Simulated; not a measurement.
**Geometry relaxation, with input and output: In$_{8}$Sb$_{5}$As$_{3}$ (part 1 of 2)**

System: In$_{8}$Sb$_{5}$As$_{3}$ (16 atoms in the cell).
Method: DFT PBEsol, scalar-relativistic, plane waves, PAW, no spin polarisation.

The structure was built on a prototype by a generator; it need not be a known phase.

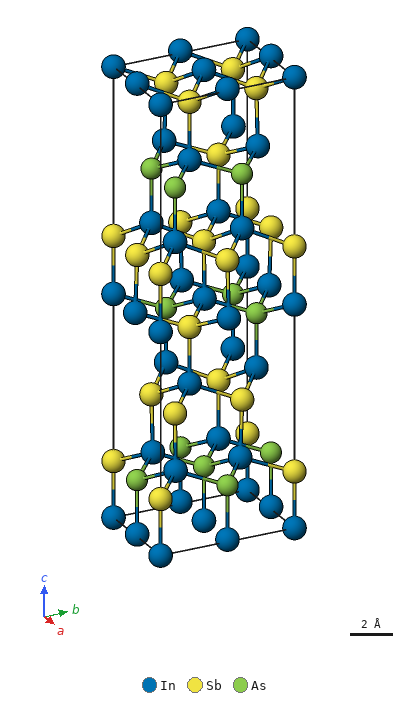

**Figure 1.** The input geometry (ball-and-stick view of the cell 3 times as large as that of the calculation, set on its symmetry axes, seen slightly off an axis).

The input:
```yaml
crystal:
  lattice:
    - [-6.3655367414, 0.008872275, 6.3655367414]
    - [-6.3566644664, -6.3566644664, 0.0]
    - [0.0, -6.3566644664, 6.3566644664]
  atoms:
    - { symbol: In, position: [-0.0146738491, 0.5052488377, 0.0041761736] }
    - { symbol: In, position: [-0.0001286302, 4.28767e-05, 4.28767e-05] }
    - { symbol: In, position: [-0.0146738491, 0.5052488377, 0.5052488377] }
    - { symbol: In, position: [-0.0146738491, 0.0041761736, 0.5052488377] }
    - { symbol: In, position: [0.509920742, 0.5082780069, -0.0090993744] }
    - { symbol: In, position: [0.509920742, -0.0090993744, -0.0090993744] }
    - { symbol: In, position: [0.5120035501, 0.4959988166, 0.4959988166] }
    - { symbol: In, position: [0.509920742, -0.0090993744, 0.5082780069] }
    - { symbol: Sb, position: [0.1267815942, 0.1251160974, 0.1251160974] }
    - { symbol: Sb, position: [0.1267815942, 0.622986211, 0.1251160974] }
    - { symbol: Sb, position: [0.1267815942, 0.1251160974, 0.622986211] }
    - { symbol: Sb, position: [0.1259329975, 0.6246890008, 0.6246890008] }
    - { symbol: Sb, position: [0.6240156133, 0.1253281289, 0.1253281289] }
    - { symbol: As, position: [0.6240303359, 0.6251640842, 0.1256414956] }
    - { symbol: As, position: [0.6240303359, 0.1256414956, 0.6251640842] }
    - { symbol: As, position: [0.6240303359, 0.6251640842, 0.6251640842] }
basis:
  ecutwfc: 420
kpoints:
  mp_grid: { grid: [6, 6, 6] }
hamiltonian:
  xc: pbesol
scf:
  occupations: { method: gaussian, width: 0.1 }
output:
  forces: true
  stress: true
  eigenvalues: true
relax:
  adjacent_minimum: "off"
  f_tol: 0.005
  max_steps: 80
  cell: { stress_tol: 0.05 }
```

Hardware: 4 threads of AMD EPYC (Zen 4), 64 GiB of memory available, shared host.

Launch command:
```bash
dft run input.yaml --threads 4 --pin off --max-ram 10240MiB --backend cpu --events-out ev --progress --plain --runs-dir out
```

Output:
```
Engine: dft, x86_64-unknown-linux-gnu
Pseudopotentials: kind: paw
Pseudopotential: In, paw, valence charge 13, recommended cutoff 420 eV (normal), In.paw
Pseudopotential: Sb, paw, valence charge 15, recommended cutoff 420 eV (normal), Sb.paw
Pseudopotential: As, paw, valence charge 15, recommended cutoff 420 eV (normal), As.paw
Functional definition: PBEsol
  exchange = pbesol_x
  correlation = pbesol_c
Crystal: 16 atoms, lattice volume = 514.785 Å³
Basis set: ecut = 420 eV, 10015 PW (Γ), exchange–correlation on 128×128×128 points (8 copies of the dense FFT grid, shifted against one another)
Bands: 135, of which v1, the nominal top of the filled ones, is band 112 counted from 1 (111 counted from 0)
Symmetry: 6 space group operations
Space group: R3m (ITA 160), of the structure as read, at distance tolerance 8.0e-5 Å
k-points: 32 of 216 (time reversal used)
Non-local potential: In, projectors of the file, l = 0: 2, l = 1: 2, l = 2: 2, l = 3: 2
Non-local potential: Sb, projectors of the file, l = 0: 2, l = 1: 2, l = 2: 2, l = 3: 2
Non-local potential: As, projectors of the file, l = 0: 2, l = 1: 2, l = 2: 3, l = 3: 1
PAW form: soft (Blöchl's): semilocal exchange-correlation on the pseudo side does not see the compensation charge
PAW frozen core: In, regenerated for the run's functional, and the local potential with it (the file was generated under x = pbe(κ = 0.804, μ = 0.2195149727645171), c = pbe(β = 0.06672455060314922))
PAW frozen core: Sb, regenerated for the run's functional, and the local potential with it (the file was generated under x = pbe(κ = 0.804, μ = 0.2195149727645171), c = pbe(β = 0.06672455060314922))
PAW frozen core: As, regenerated for the run's functional, and the local potential with it (the file was generated under x = pbe(κ = 0.804, μ = 0.2195149727645171), c = pbe(β = 0.06672455060314922))
PAW one-centre angular grid: In, 590 points (default); XC on 64 Gauss nodes
PAW one-centre angular grid: Sb, 590 points (default); XC on 64 Gauss nodes
PAW one-centre angular grid: As, 590 points (default); XC on 64 Gauss nodes
Initial density: superposition of atomic densities (neutral atoms: chi_scale 0, normalization atom), corrected by the library's trained network
Initial wavefunctions: pseudopotential atomic-orbital guess
Functional: x = pbesol(κ = 0.804, μ = 0.12345679012345678), c = pbesol(β = 0.046)
SCF iter   1: F=—  HF=-90684.437156 eV  |F-HF|=—  |Δ(HF+E_count)|=         —  Δρ=4.10e-3  dr2=1.73e-1  ethr=1.77e-3  ⟨swp⟩=6.1  Hψ=16783  notcnv=0  defer=14
preconditioner: auto → Resta (q_TF=auto, 2.375 Å⁻¹)  ε∞=3.2  [insulator: Δε(μ)=0.118 eV  Ē_g=13.290 eV  σ=0.100 eV  W_gap=0.56  n_scr=112 (ndim 8)  ℏωp=19.6 eV  f_vac=0.111  D(μ)=0.32/eV (n_scr^D=0)  ε∞_Penn≈3.2]
SCF iter   2: F=—  HF=-90684.376991 eV  |F-HF|=—  |Δ(HF+E_count)|=   6.02e-2  Δρ=1.88e-3  dr2=3.06e-2  ethr=7.75e-5  ⟨swp⟩=2.0  Hψ=5725  notcnv=0  defer=29
preconditioner: auto → Kerker (q_TF=auto, 2.375 Å⁻¹)  [metal: Δε(μ)=0.081 eV  Ē_g=13.298 eV  σ=0.100 eV  W_gap=0.42  n_scr=112 (ndim 8)  ℏωp=19.6 eV  f_vac=0.107  D(μ)=0.40/eV (n_scr^D=0)]
SCF iter   3: F=—  HF=-90684.371270 eV  |F-HF|=—  |Δ(HF+E_count)|=   5.72e-3  Δρ=6.01e-4  dr2=4.06e-3  ethr=1.36e-5  ⟨swp⟩=2.0  Hψ=7414  notcnv=0  defer=29
SCF iter   4: F=—  HF=-90684.371610 eV  |F-HF|=—  |Δ(HF+E_count)|=   3.40e-4  Δρ=3.57e-4  dr2=1.60e-3  ethr=1.81e-6  ⟨swp⟩=2.0  Hψ=7395  notcnv=0  defer=29
SCF iter   5: F=—  HF=-90684.372275 eV  |F-HF|=—  |Δ(HF+E_count)|=   6.65e-4  Δρ=1.25e-4  dr2=1.63e-4  ethr=7.15e-7  ⟨swp⟩=2.0  Hψ=4810  notcnv=0  defer=29
SCF iter   6: F=—  HF=-90684.372383 eV  |F-HF|=—  |Δ(HF+E_count)|=   1.08e-4  Δρ=6.17e-5  dr2=3.13e-5  ethr=7.27e-8  ⟨swp⟩=2.0  Hψ=7414  notcnv=0  defer=29
SCF iter   7: F=—  HF=-90684.372096 eV  |F-HF|=—  |Δ(HF+E_count)|=   2.87e-4  Δρ=1.62e-5  dr2=5.18e-6  ethr=1.40e-8  ⟨swp⟩=2.0  Hψ=7578  notcnv=0  defer=174
SCF iter   8: F=—  HF=-90684.372097 eV  |F-HF|=—  |Δ(HF+E_count)|=   1.26e-6  Δρ=6.62e-6  dr2=1.13e-6  ethr=2.31e-9  ⟨swp⟩=2.0  Hψ=4865  notcnv=0  defer=189
SCF iter   9: F=—  HF=-90684.372097 eV  |F-HF|=—  |Δ(HF+E_count)|=   1.20e-7  Δρ=2.85e-6  dr2=1.74e-7  ethr=5.07e-10  ⟨swp⟩=2.0  Hψ=7414  notcnv=0  defer=189
SCF iter  10: F=-90684.372097 eV  HF=-90684.372097 eV  |F-HF|=3.58e-9  |Δ(HF+E_count)|=   1.86e-8  Δρ=1.18e-6  dr2=1.28e-8  ethr=4.46e-11  ⟨swp⟩=11.1  Hψ=20778  notcnv=0
SCF 1 converged in 10 iterations: F = -90684.372097 eV  dr2 = 1.28e-8
  greatest PAW one-centre occupation: 0.999 electrons in one spin orbital (limit 2), on the As atom at site 13 (counted from 0), in its partial waves of l = 2
relax step   1: F+E_penalty+E_count = -90684.37209731 eV  Δ(F+E_penalty+E_count) = +0.000e0 eV  max|allowed force component| = 1.035e-2 eV/Å  Δτ_max = 0.0000 Å  P = -0.009 GPa  Ω = 514.785 Å³  (10 SCF iters, dr2 threshold 1.00e-7 eV, accepted)
Crystal: 16 atoms, lattice volume = 514.679 Å³
Basis set: ecut = 420 eV, 9985 PW (Γ), exchange–correlation on 128×128×128 points (8 copies of the dense FFT grid, shifted against one another)
Initial density: handed on by an earlier stage of this run
Initial wavefunctions: those handed on with the density
iter 1 solved again at ethr=4.95e-8 eV; its pass at ethr=3.10e-3 eV (dr2=1.11e-4 eV) is discarded
SCF iter   1: F=—  HF=-90684.372491 eV  |F-HF|=—  |Δ(HF+E_count)|=         —  Δρ=1.75e-4  dr2=1.24e-4  ethr=4.95e-8  ⟨swp⟩=3.0  Hψ=20356  notcnv=0
preconditioner: auto → Kerker (q_TF=auto, 2.375 Å⁻¹)  [metal: Δε(μ)=0.067 eV  Ē_g=13.314 eV  σ=0.100 eV  W_gap=0.36  n_scr=112 (ndim 8)  ℏωp=19.6 eV  f_vac=0.095  D(μ)=0.44/eV (n_scr^D=0)]
SCF iter   2: F=—  HF=-90684.372474 eV  |F-HF|=—  |Δ(HF+E_count)|=   1.69e-5  Δρ=9.42e-5  dr2=4.86e-5  ethr=4.95e-8  ⟨swp⟩=1.0  Hψ=4321  notcnv=0
SCF iter   3: F=—  HF=-90684.372453 eV  |F-HF|=—  |Δ(HF+E_count)|=   2.11e-5  Δρ=1.68e-5  dr2=5.53e-6  ethr=2.17e-8  ⟨swp⟩=2.0  Hψ=5529  notcnv=0
SCF iter   4: F=—  HF=-90684.372146 eV  |F-HF|=—  |Δ(HF+E_count)|=   3.07e-4  Δρ=7.17e-6  dr2=1.41e-6  ethr=2.47e-9  ⟨swp⟩=2.0  Hψ=7905  notcnv=0
SCF iter   5: F=—  HF=-90684.372146 eV  |F-HF|=—  |Δ(HF+E_count)|=   2.00e-7  Δρ=4.17e-6  dr2=5.05e-7  ethr=6.30e-10  ⟨swp⟩=2.0  Hψ=7880  notcnv=0
SCF iter   6: F=—  HF=-90684.372146 eV  |F-HF|=—  |Δ(HF+E_count)|=   1.18e-7  Δρ=2.24e-6  dr2=1.22e-7  ethr=2.25e-10  ⟨swp⟩=2.0  Hψ=7906  notcnv=0
SCF iter   7: F=—  HF=-90684.372146 eV  |F-HF|=—  |Δ(HF+E_count)|=   1.41e-8  Δρ=9.64e-7  dr2=1.78e-8  ethr=5.46e-11  ⟨swp⟩=2.0  Hψ=5506  notcnv=0
SCF iter   8: F=-90684.372146 eV  HF=-90684.372146 eV  |F-HF|=1.02e-10  |Δ(HF+E_count)|=  5.09e-10  Δρ=4.10e-7  dr2=2.28e-9  ethr=5.34e-12  ⟨swp⟩=5.2  Hψ=13631  notcnv=0
SCF 2 converged in 8 iterations: F = -90684.372146 eV  dr2 = 2.28e-9
  greatest PAW one-centre occupation: 0.999 electrons in one spin orbital (limit 2), on the As atom at site 15 (counted from 0), in its partial waves of l = 2
relax step   2: F+E_penalty+E_count = -90684.37214597 eV  Δ(F+E_penalty+E_count) = -4.866e-5 eV  max|allowed force component| = 1.370e-2 eV/Å  Δτ_max = 0.0057 Å  P = +0.004 GPa  Ω = 514.679 Å³  energy of the carried Pulay correction = +1.998e-5 eV  (8 SCF iters, dr2 threshold 1.20e-8 eV, accepted)
Crystal: 16 atoms, lattice volume = 514.706 Å³
iter 1 solved again at ethr=1.16e-8 eV; its pass at ethr=3.10e-3 eV (dr2=2.59e-5 eV) is discarded
SCF iter   1: F=—  HF=-90684.372616 eV  |F-HF|=—  |Δ(HF+E_count)|=         —  Δρ=7.68e-5  dr2=2.84e-5  ethr=1.16e-8  ⟨swp⟩=3.0  Hψ=19924  notcnv=0
preconditioner: auto → Kerker (q_TF=auto, 2.375 Å⁻¹)  [metal: Δε(μ)=0.068 eV  Ē_g=13.313 eV  σ=0.100 eV  W_gap=0.36  n_scr=112 (ndim 8)  ℏωp=19.6 eV  f_vac=0.094  D(μ)=0.44/eV (n_scr^D=0)]
SCF iter   2: F=—  HF=-90684.372620 eV  |F-HF|=—  |Δ(HF+E_count)|=   4.48e-6  Δρ=4.22e-5  dr2=1.24e-5  ethr=1.16e-8  ⟨swp⟩=1.0  Hψ=4320  notcnv=0
SCF iter   3: F=—  HF=-90684.372310 eV  |F-HF|=—  |Δ(HF+E_count)|=   3.10e-4  Δρ=8.38e-6  dr2=1.94e-6  ethr=5.53e-9  ⟨swp⟩=2.0  Hψ=5248  notcnv=0
SCF iter   4: F=—  HF=-90684.372310 eV  |F-HF|=—  |Δ(HF+E_count)|=   3.45e-7  Δρ=4.10e-6  dr2=5.25e-7  ethr=8.65e-10  ⟨swp⟩=2.0  Hψ=7904  notcnv=0
SCF iter   5: F=—  HF=-90684.372310 eV  |F-HF|=—  |Δ(HF+E_count)|=   8.09e-8  Δρ=2.35e-6  dr2=1.67e-7  ethr=2.34e-10  ⟨swp⟩=2.0  Hψ=7905  notcnv=0
SCF iter   6: F=—  HF=-90684.372310 eV  |F-HF|=—  |Δ(HF+E_count)|=   4.81e-8  Δρ=1.31e-6  dr2=3.62e-8  ethr=7.45e-11  ⟨swp⟩=2.0  Hψ=7906  notcnv=0
SCF iter   7: F=-90684.372310 eV  HF=-90684.372310 eV  |F-HF|=6.98e-10  |Δ(HF+E_count)|=   3.80e-9  Δρ=5.51e-7  dr2=4.98e-9  ethr=5.24e-12  ⟨swp⟩=5.6  Hψ=13809  notcnv=0
SCF 3 converged in 7 iterations: F = -90684.372310 eV  dr2 = 4.98e-9
relax step   3: F+E_penalty+E_count = -90684.37230980 eV  Δ(F+E_penalty+E_count) = -1.638e-4 eV  max|allowed force component| = 8.420e-4 eV/Å  Δτ_max = 0.0022 Å  P = -0.000 GPa  Ω = 514.706 Å³  energy of the carried Pulay correction = +1.497e-5 eV  (7 SCF iters, dr2 threshold 1.17e-8 eV, accepted)
Initial wavefunctions: pseudopotential atomic-orbital guess (no wavefunctions were taken with the density)
iter 1 solved again at ethr=3.28e-7 eV; its pass at ethr=3.10e-3 eV (dr2=7.36e-4 eV) is discarded
SCF iter   1: F=—  HF=-90684.372614 eV  |F-HF|=—  |Δ(HF+E_count)|=         —  Δρ=1.58e-6  dr2=8.11e-9  ethr=3.28e-7  ⟨swp⟩=3.0  Hψ=28064  notcnv=0
eigensolver tolerance schedule: the retry pair's looser diagonalisation over-reported the residual by 90681.04 of it (diagonalisation noise at an unbounded share of the residual, at the tolerance the schedule requests for it); recorded, not acted on — ethr = c·dr2/N_el stays at c = 1.0e-1
preconditioner: auto → Kerker (q_TF=auto, 2.375 Å⁻¹)  [metal: Δε(μ)=0.068 eV  Ē_g=13.314 eV  σ=0.100 eV  W_gap=0.36  n_scr=112 (ndim 8)  ℏωp=19.6 eV  f_vac=0.094  D(μ)=0.44/eV (n_scr^D=0)]
SCF iter   2: F=—  HF=-90684.372310 eV  |F-HF|=—  |Δ(HF+E_count)|=   3.04e-4  Δρ=9.29e-7  dr2=4.33e-9  ethr=3.62e-12  ⟨swp⟩=3.2  Hψ=11514  notcnv=0
SCF iter   3: F=—  HF=-90684.372310 eV  |F-HF|=—  |Δ(HF+E_count)|=  1.31e-10  Δρ=5.55e-7  dr2=2.75e-9  ethr=1.94e-12  ⟨swp⟩=1.0  Hψ=4320  notcnv=0
SCF iter   4: F=—  HF=-90684.372310 eV  |F-HF|=—  |Δ(HF+E_count)|=  4.51e-10  Δρ=2.72e-7  dr2=7.24e-10  ethr=1.23e-12  ⟨swp⟩=2.0  Hψ=7426  notcnv=0
SCF iter   5: F=—  HF=-90684.372310 eV  |F-HF|=—  |Δ(HF+E_count)|=  4.37e-11  Δρ=1.66e-7  dr2=1.65e-10  ethr=1.00e-12  ⟨swp⟩=1.0  Hψ=4321  notcnv=0
SCF iter   6: F=-90684.372310 eV  HF=-90684.372310 eV  |F-HF|=2.91e-11  |Δ(HF+E_count)|=  2.91e-11  Δρ=7.08e-8  dr2=4.30e-11  ethr=1.00e-12  ⟨swp⟩=6.6  Hψ=15162  notcnv=0
SCF 4 converged in 6 iterations: F = -90684.372310 eV  dr2 = 4.30e-11
  greatest PAW one-centre occupation: 0.999 electrons in one spin orbital (limit 2), on the As atom at site 14 (counted from 0), in its partial waves of l = 2
relax step   4: F+E_penalty+E_count = -90684.37230974 eV  Δ(F+E_penalty+E_count) = +6.286e-8 eV  max|allowed force component| = 8.478e-4 eV/Å  Δτ_max = 0.0000 Å  P = -0.000 GPa  Ω = 514.706 Å³  stress off target by 1.39e-3 GPa  SCF on the basis re-selected at this cell (its energy is not comparable with the rows above)  (6 SCF iters)
```

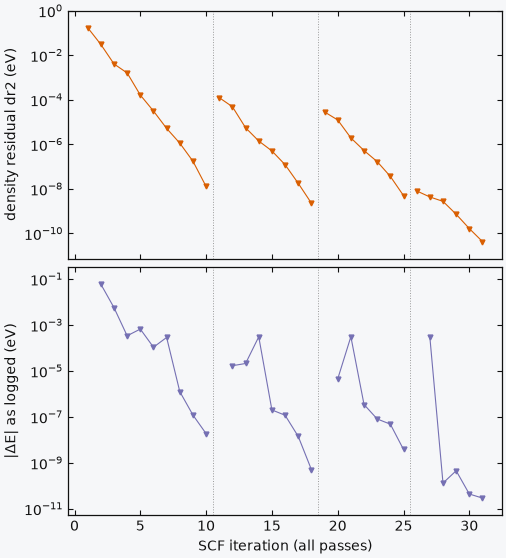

**Figure 2.** Convergence of the self-consistent field: density residual dr2 and size of the energy change against the SCF iteration. The dotted lines part the SCF passes of the relaxation: geometry steps, rejected trials and re-solves on a re-selected basis. The passes take 10, 8, 7 and 6 iterations.

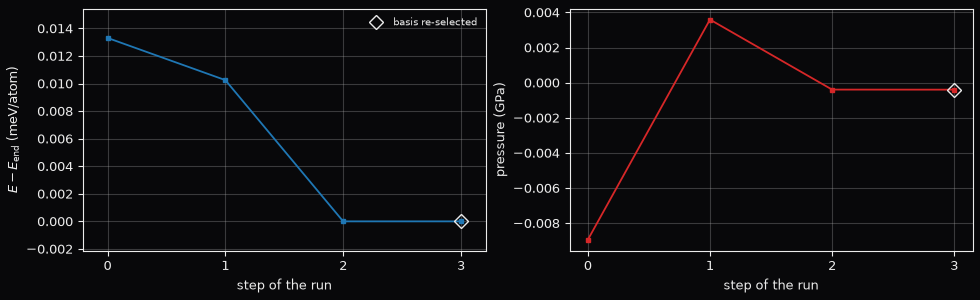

**Figure 3.** Progress of the relaxation, step by step (the first geometry is step 0 here and step 1 in the log). The atom that moves furthest relative to the cell is In2 (0.004 Å). By element the largest moves are In 0.004 Å, Sb 0.002 Å, As 0.001 Å. The space group stays R3m (No. 160). After 2 geometry steps the energy has fallen by next to nothing (0.0 meV per atom). Largest force component: 0.01 eV/Å at the start, 0.00085 eV/Å at the end. The pressure goes from −0.01 to 0.00 GPa. A last SCF at the same geometry on a re-selected plane-wave basis shifts the energy by next to nothing (0.0 meV per atom). (Atoms are counted from 1 in the order of the input.)

```
basis re-selected at this cell: Δ(F+E_penalty+E_count) = +6.286e-8 eV, ΔP = -0.000 GPa vs the last step (what re-selecting the basis moved, of the pressure what is left beyond the Pulay correction that the steps carried, after the strain that the cell walked since its last selection, with what the two solves' SCF thresholds leave and, on support functions, any second-order correction that the steps lacked; it is no measure of the basis error at this ecutwfc). This SCF's stress stands 1.39e-3 GPa from its target on what of the cell is left free (relax.cell.stress_tol is 5.00e-2 GPa) and its largest allowed force component is 8.48e-4 eV/Å (relax.f_tol is 5.00e-3 eV/Å): within both
SCF converged after 6 iterations
Free energy (F): -90684.372310 eV
Harris-Foulkes:  -90684.372310 eV  (|F-HF|=2.91e-11)
Internal energy: -90684.370096 eV  (E = F + TS)
E sigma→0 (E₀):  -90684.371203 eV
Entropy (-TS):   -0.002214 eV (-0.138 meV/atom)
Fermi energy:    7.294143 eV
--- Per-component energies (eV) ---
  E_band       = -2316.687410
  E_kinetic    = 3294.460245
  E_local      = -26147.138892  (includes V_loc(G=0)·N_el)
  E_nonlocal   = 2765.999754
  E_hartree    = 11749.688306
  E_xc         = -2628.178229
  E_vxc        = -1516.225130  (∫ρ·V_xc dr)
  E_paw        = -60556.842286  (= ΣΔE_a)
  E_vpaw       = -4213.160248  (= ΣTr[D̂ρ^β])
  E_aug_tail   = 0.000216  (compensation charges beyond the density's cutoff)
  E_ewald      = -19168.805001
  E_core_change = 6.445791  (= ΣΔE_core)
  E_smearing   = -0.002214  (= −TS)
  E_closure    = 0.000000  (closes the sum)
  Σ components = -90684.372310   (vs F -90684.372310, Δ=0.00e0)
--- Forces (eV/Å), atoms counted from 1 ---
  atom   1  In     0.00039524    -0.00039524    -0.00040995
  atom   2  In    -0.00043570     0.00043570     0.00043570
  atom   3  In     0.00039524    -0.00040995    -0.00039524
  atom   4  In     0.00040995    -0.00039524    -0.00039524
  atom   5  In     0.00084782    -0.00022791    -0.00022791
  atom   6  In     0.00022791    -0.00084782    -0.00022791
  atom   7  In     0.00040277    -0.00040277    -0.00040277
  atom   8  In     0.00022791    -0.00022791    -0.00084782
  atom   9  Sb    -0.00071887     0.00023005     0.00071887
  atom  10  Sb    -0.00023005     0.00071887     0.00071887
  atom  11  Sb    -0.00071887     0.00071887     0.00023005
  atom  12  Sb    -0.00023280     0.00023280     0.00023280
  atom  13  Sb    -0.00045146     0.00045146     0.00045146
  atom  14  As     0.00003834    -0.00003834     0.00019609
  atom  15  As    -0.00019609    -0.00003834    -0.00003834
  atom  16  As     0.00003834     0.00019609    -0.00003834
  max |Σ_I F_I| component: 3.26e-7 eV/Å
--- Stress (GPa, compression-positive) ---
       -0.000397       0.000499       0.000499
        0.000499      -0.000397      -0.000499
        0.000499      -0.000499      -0.000397
  P = ⅓ Tr σ = -0.0004 GPa (-0.004 kbar)
--- Band table (eV; the first three rows and the last of 32) ---
```

Timing: the PBEsol cell relaxation behind this (16 atoms in its input) took 3.5 min (wall time) on 4 threads of AMD EPYC 9R14 (Zen 4). The machine was shared with other jobs. The program was a development build.
